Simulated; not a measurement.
Run report: CH₃BClNO, single-point calculation

The run: single-point calculation of CH₃BClNO, SMILES BOC(=N)Cl. Method and program: CCSD/def2-SVP, RHF.

A bond length was changed on purpose from its optimised value.

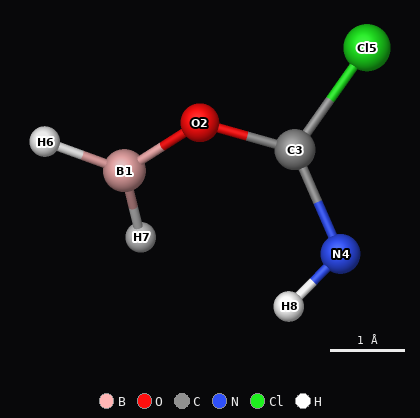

**Figure 1.** The input geometry (ball-and-stick view, seen at a tilt; atoms are numbered from 1 in the order of the input). Bond lengths as drawn: B–H 1.19 to 1.20 Å, B–O 1.36 Å, C–Cl 1.72 Å, C–N 1.56 Å, C–O 1.36 Å and H–N 1.02 Å.

### Results in brief

```tsv
quantity	value
outcome	converged
total energy	−653.477842 hartree
SCF energy	−652.726813 hartree
MP2 energy	−653.445399 hartree
CCSD energy	−653.477842 hartree
correlation energy	−0.751029 hartree
basis functions	89
T1 diagnostic	0.023
SCF solution under orbital rotations	stable within restricted orbitals
hardware	1 thread of Arm Neoverse N1, 16 GiB of memory available, shared host
wall time	9.9 s
peak memory	0.31 GiB
```

### Input file
```yaml
crystal:
  periodic: [false, false, false]
  atoms:
    - symbol: B
      position_ang: [-0.644386, 1.339128, 0.282103]
    - symbol: O
      position_ang: [0.643414, 0.908428, 0.201603]
    - symbol: C
      position_ang: [0.992714, -0.284872, -0.350297]
    - symbol: "N"
      position_ang: [0.324100, -1.679100, -0.170300]
    - symbol: Cl
      position_ang: [2.404714, -0.096072, -1.312697]
    - symbol: H
      position_ang: [-0.810386, 2.379228, 0.837003]
    - symbol: H
      position_ang: [-1.522386, 0.680228, -0.192997]
    - symbol: H
      position_ang: [-0.493400, -1.631200, 0.433900]
basis:
  gaussian: {orbitals: def2-SVP}
correlation: {method: ccsd}
```

Launched with:
```bash
dft run molecule.yaml --threads 1 --pin off --max-ram 2610MiB --events-out events.jsonl --progress --plain --runs-dir runs
```

### Log
```
Functional definition: HF
  name "HF"
  exchange = exact_x
  correlation = 0
879 factors; integrals over basis functions are off by at most 9.3e-4 eV
mean field evaluation 1: about -17756.3222 eV, gradient 4.5e1 eV
mean field evaluation 2: about -17756.4305 eV, gradient 4.5e1 eV
mean field evaluation 4: about -17761.4864 eV, gradient 5.3e0 eV
mean field evaluation 8: about -17761.5975 eV, gradient 5.5e-1 eV
mean field evaluation 16: about -17761.6014 eV, gradient 2.3e-6 eV
mean field -17761.60143034 eV, -652.7268133192 hartree, gradient 2.3e-6 eV, S^2 0.000000; 0 other end points of the search recorded, 0 dependent functions left out; unrestricted orbitals would lower it
mean field evaluation 32: about -17762.2278 eV, gradient 4.1e-1 eV
9 core orbitals not correlated: weight in the atoms' cores, before any rotation towards them, 1.000 or more for the frozen orbitals, at most 0.000 for the correlated occupied ones
reference -17761.60143034 eV, -652.7268133192 hartree; 14, 14 occupied and 66, 66 virtual orbitals, 879 factors
second order -19.55371570 eV of doubles, -0.00000000 eV of singles
cycle   1  -19.52560208 eV  change    2.8e-2 eV  update   1.5e-1
cycle   2  -20.21421966 eV  change   -6.9e-1 eV  update   5.2e-2
cycle   3  -20.44048171 eV  change   -2.3e-1 eV  update   3.2e-2
cycle   4  -20.43541033 eV  change    5.1e-3 eV  update   1.2e-2
cycle   5  -20.43407937 eV  change    1.3e-3 eV  update   6.4e-3
cycle   6  -20.43699377 eV  change   -2.9e-3 eV  update   1.8e-3
cycle   7  -20.43623080 eV  change    7.6e-4 eV  update   9.1e-4
cycle   8  -20.43636919 eV  change   -1.4e-4 eV  update   2.7e-4
cycle   9  -20.43659062 eV  change   -2.2e-4 eV  update   1.2e-4
cycle  10  -20.43652725 eV  change    6.3e-5 eV  update   4.7e-5
cycle  11  -20.43652892 eV  change   -1.7e-6 eV  update   2.6e-5
Total energy: -17782.03795926 eV, -653.4778419045 hartree
```
